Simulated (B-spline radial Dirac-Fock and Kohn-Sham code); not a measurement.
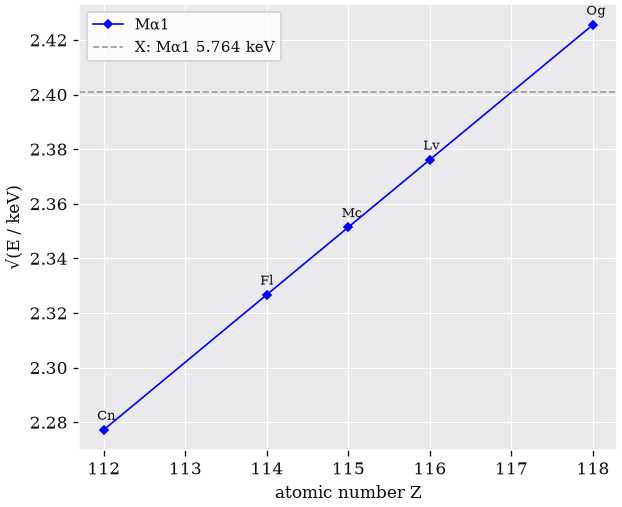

A Moseley plot: square roots of X-ray line energies of free neutral atoms against atomic number. The calculation used Dirac–Fock ΔSCF (average of configuration, Fermi nucleus, Breit and QED terms, no correlation) (a B-spline radial atomic code).

The dashed line marks the Mα1 energy of an element X that is left out of the plot. Which element is it?

Answer. Tennessine, Z = 117: Mα1 = 5.764 keV falls between Lv (5.646 keV) and Og (5.883 keV), and √E is nearly linear in Z.
